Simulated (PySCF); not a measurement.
**C2H4Al (charge +1): geometry relaxation**

C2H4Al, charge +1, multiplicity 3, computed with PBE0-D3(BJ)/def2-SVP geometry optimisation, gas phase (PySCF 2.14.0).

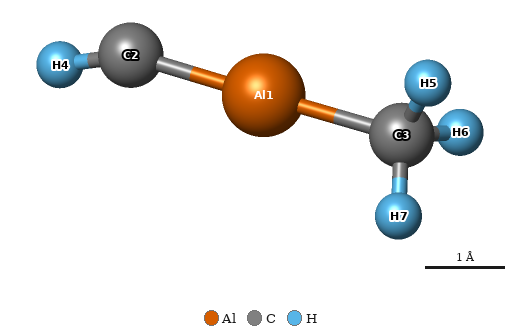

Figure 1. The starting structure (ball-and-stick view, seen at a tilt; atoms are numbered from 1 in the order of the input). Sticks mark near contacts. Bond lengths as drawn: Al–C 1.89 to 1.96 Å and C–H 1.09 to 1.10 Å.

## Input file
```
{"job": {"xc": "PBE0", "basis": "def2-SVP", "d3": "d3bj", "grid": 1, "kind": "geom"}, "charge": 1, "multiplicity": 3}
Al     0.642941    -0.672373     0.083430
C      0.720397     0.395109    -1.472838
C      0.574536    -1.799290     1.689111
H      0.525762     1.288134    -2.065320
H      1.208150    -2.694957     1.588262
H     -0.462308    -2.125381     1.874111
H      0.923849    -1.220720     2.560362
```

The first line tells a small driver script what to run in PySCF; the rest is the geometry in Å.

Launched with:
```bash
OMP_NUM_THREADS=1 python <driver script> task.json out
```

## Log
```
step   0  E = -320.30140755  max force = 0.018655
step   1  E = -320.30465205  max force = 0.003302
step   2  E = -320.30473100  max force = 0.001578
step   3  E = -320.30477818  max force = 0.001549
step   4  E = -320.30487379  max force = 0.002338
step   5  E = -320.30488987  max force = 0.000332
step   6  E = -320.30489584  max force = 0.000625
step   7  E = -320.30490364  max force = 0.001368
step   8  E = -320.30491107  max force = 0.001504
step   9  E = -320.30492168  max force = 0.000779
step  10  E = -320.30492785  max force = 0.000387
optimisation converged
```

## Trajectory as extended XYZ (Å, eV, eV/Å), 11 frames, from step=0 to step=10
```
7
Properties=species:S:1:pos:R:3:forces:R:3 step=0 energy=-8715.84524
Al    0.6429   -0.6724    0.0834    0.0464  -0.1081   0.0084
C     0.7204    0.3951   -1.4728   -0.1108  -0.5027   0.9593
C     0.5745   -1.7993    1.6891    0.0027   0.3585  -0.4808
H     0.5258    1.2881   -2.0653    0.0450   0.1048  -0.2579
H     1.2082   -2.6950    1.5883    0.0443   0.0355  -0.1274
H    -0.4623   -2.1254    1.8741   -0.0240   0.0548  -0.0583
H     0.9238   -1.2207    2.5604   -0.0034   0.0571  -0.0434
7
Properties=species:S:1:pos:R:3:forces:R:3 step=1 energy=-8715.93353
Al    0.6011   -0.6308    0.1529    0.0148   0.0342  -0.0840
C     0.6239    0.5058   -1.3037   -0.0464  -0.0222   0.1698
C     0.5903   -1.8203    1.6470   -0.0048   0.0380  -0.0235
H     0.5578    1.2777   -2.0762    0.0306  -0.0641  -0.0055
H     1.2446   -2.6867    1.4535   -0.0096   0.0163  -0.0122
H    -0.4346   -2.1803    1.8365    0.0056  -0.0030  -0.0240
H     0.9501   -1.2954    2.5477    0.0098   0.0007  -0.0206
7
Properties=species:S:1:pos:R:3:forces:R:3 step=2 energy=-8715.93568
Al    0.5984   -0.6276    0.1576    0.0150  -0.0365   0.0032
C     0.6205    0.5065   -1.2892   -0.0406   0.0811   0.0277
C     0.5898   -1.8187    1.6428   -0.0076   0.0070   0.0086
H     0.5626    1.2694   -2.0695    0.0266  -0.0336  -0.0323
H     1.2447   -2.6824    1.4428    0.0007  -0.0033  -0.0034
H    -0.4346   -2.1809    1.8293    0.0033  -0.0069  -0.0027
H     0.9518   -1.2965    2.5438    0.0026  -0.0079  -0.0011
7
Properties=species:S:1:pos:R:3:forces:R:3 step=3 energy=-8715.93696
Al    0.5945   -0.6220    0.1633    0.0148  -0.0358   0.0041
C     0.6154    0.5172   -1.2775   -0.0333   0.0797   0.0102
C     0.5893   -1.8204    1.6405   -0.0051  -0.0079   0.0133
H     0.5697    1.2672   -2.0701    0.0208  -0.0154  -0.0388
H     1.2450   -2.6814    1.4325    0.0055  -0.0087  -0.0024
H    -0.4339   -2.1864    1.8252   -0.0007  -0.0047   0.0062
H     0.9532   -1.3041    2.5438   -0.0020  -0.0073   0.0075
7
Properties=species:S:1:pos:R:3:forces:R:3 step=4 energy=-8715.93957
Al    0.5805   -0.5996    0.1829    0.0119  -0.0364   0.0157
C     0.5945    0.5673   -1.2340   -0.0069   0.1202  -0.1060
C     0.5877   -1.8317    1.6317    0.0125  -0.0315   0.0038
H     0.5973    1.2688   -2.0748    0.0002  -0.0580   0.0666
H     1.2471   -2.6828    1.3934   -0.0013   0.0060   0.0026
H    -0.4310   -2.2119    1.8118   -0.0037   0.0062   0.0135
H     0.9571   -1.3401    2.5467   -0.0127  -0.0066   0.0037
7
Properties=species:S:1:pos:R:3:forces:R:3 step=5 energy=-8715.94000
Al    0.5790   -0.5948    0.1865    0.0083  -0.0040  -0.0154
C     0.5879    0.5874   -1.2209    0.0005   0.0124   0.0024
C     0.5885   -1.8382    1.6269    0.0022  -0.0171   0.0040
H     0.6015    1.2759   -2.0692   -0.0047   0.0052   0.0057
H     1.2489   -2.6865    1.3816   -0.0021   0.0012   0.0017
H    -0.4297   -2.2200    1.8070   -0.0017   0.0023   0.0007
H     0.9571   -1.3538    2.5458   -0.0027   0.0000   0.0008
7
Properties=species:S:1:pos:R:3:forces:R:3 step=6 energy=-8715.94016
Al    0.5806   -0.5935    0.1870    0.0045   0.0017  -0.0146
C     0.5846    0.6026   -1.2099    0.0045  -0.0225   0.0322
C     0.5896   -1.8451    1.6217   -0.0038   0.0010   0.0020
H     0.6008    1.2891   -2.0590   -0.0061   0.0216  -0.0080
H     1.2498   -2.6925    1.3738   -0.0020  -0.0023  -0.0001
H    -0.4292   -2.2261    1.8008   -0.0006  -0.0014  -0.0080
H     0.9568   -1.3645    2.5433    0.0035   0.0020  -0.0034
7
Properties=species:S:1:pos:R:3:forces:R:3 step=7 energy=-8715.94038
Al    0.5874   -0.5931    0.1868   -0.0052   0.0125  -0.0078
C     0.5795    0.6388   -1.1800    0.0127  -0.0703   0.0604
C     0.5922   -1.8635    1.6066   -0.0122   0.0313  -0.0001
H     0.5957    1.3304   -2.0244   -0.0073   0.0405  -0.0211
H     1.2511   -2.7101    1.3541   -0.0016  -0.0075  -0.0036
H    -0.4288   -2.2413    1.7807    0.0022  -0.0079  -0.0189
H     0.9562   -1.3912    2.5339    0.0114   0.0015  -0.0089
7
Properties=species:S:1:pos:R:3:forces:R:3 step=8 energy=-8715.94058
Al    0.5955   -0.5957    0.1847   -0.0122   0.0184   0.0011
C     0.5798    0.6639   -1.1564    0.0157  -0.0773   0.0514
C     0.5937   -1.8786    1.5931   -0.0124   0.0402  -0.0021
H     0.5884    1.3709   -1.9881   -0.0055   0.0393  -0.0189
H     1.2504   -2.7262    1.3393   -0.0001  -0.0090  -0.0058
H    -0.4298   -2.2525    1.7609    0.0027  -0.0101  -0.0179
H     0.9552   -1.4118    2.5243    0.0117  -0.0014  -0.0077
7
Properties=species:S:1:pos:R:3:forces:R:3 step=9 energy=-8715.94087
Al    0.6032   -0.5999    0.1816   -0.0143   0.0160   0.0118
C     0.5866    0.6755   -1.1426    0.0106  -0.0401   0.0135
C     0.5935   -1.8889    1.5829   -0.0044   0.0247  -0.0053
H     0.5810    1.4066   -1.9541   -0.0001   0.0180  -0.0049
H     1.2474   -2.7389    1.3300    0.0017  -0.0057  -0.0064
H    -0.4323   -2.2593    1.7437    0.0018  -0.0074  -0.0067
H     0.9537   -1.4251    2.5162    0.0047  -0.0055  -0.0021
7
Properties=species:S:1:pos:R:3:forces:R:3 step=10 energy=-8715.94104
Al    0.6034   -0.5993    0.1828   -0.0108   0.0073   0.0182
C     0.5920    0.6760   -1.1397    0.0048   0.0010  -0.0199
C     0.5917   -1.8907    1.5802    0.0036   0.0007  -0.0067
H     0.5825    1.4175   -1.9424    0.0027   0.0003   0.0076
H     1.2449   -2.7407    1.3245    0.0019  -0.0006  -0.0048
H    -0.4342   -2.2622    1.7376    0.0004  -0.0023   0.0033
H     0.9529   -1.4306    2.5147   -0.0024  -0.0064   0.0023
```

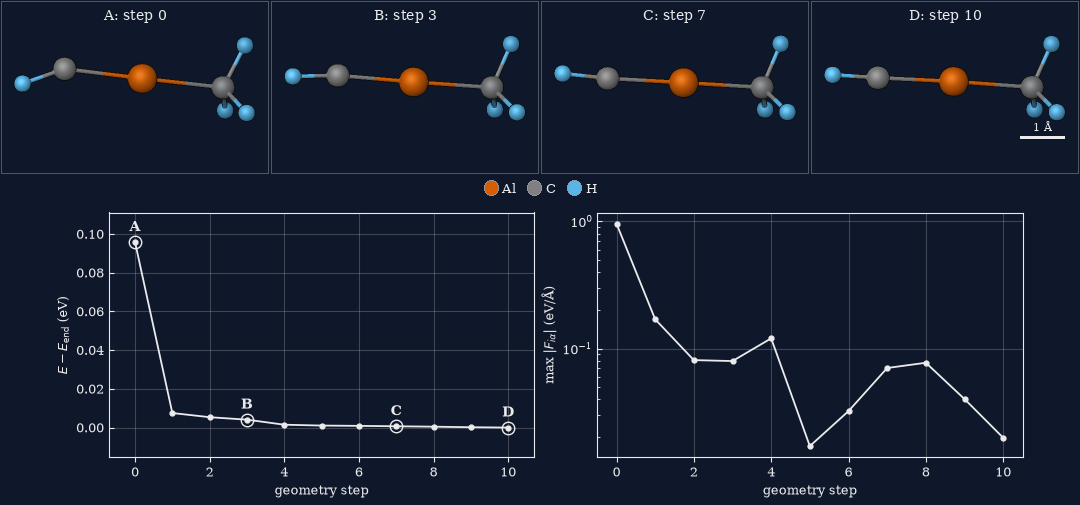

Figure 2. Frames of the relaxation (ball-and-stick view, seen at a tilt) above the curves, on which the letters mark them (steps are counted from 0).

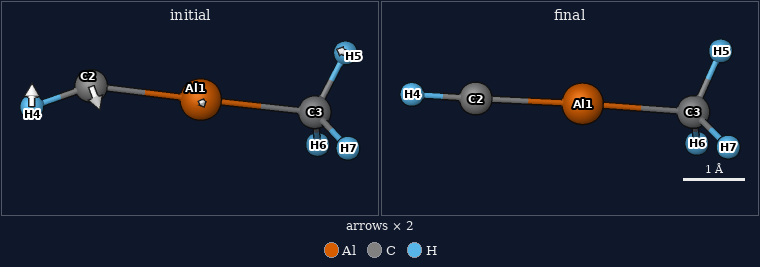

Figure 3. Before (left) and after (right) the relaxation, at one scale (ball-and-stick view, seen at a tilt). The white arrows give the displacements, magnified 2 times. After 10 geometry steps the energy has fallen by 0.096 eV. The largest force component goes from 0.96 to 0.02 eV/Å. The atom that moves furthest after the best rigid fit is C2 (0.22 Å). By element the largest moves are C 0.22 Å, H 0.21 Å, Al 0.08 Å. Among the contacts that change: Al1–C3 1.963 → 1.903 Å, Al1–C2 1.889 → 1.837 Å. Among the angles that change: Al1–C2–H4 154.7° → 178.8°. (Atoms are counted from 1 in the order of the input.)

## Summary

| quantity | value |
| --- | --- |
| outcome | converged |
| total energy | −320.304928 hartree |
| ⟨S²⟩ | 2.009 |
| point group | C3v |
| hardware | 1 CPU thread, shared host |
| wall time | 17 s |
| peak memory | 0.35 GiB |

Hardware: one thread of Arm Neoverse V2. The machine was shared with other jobs.
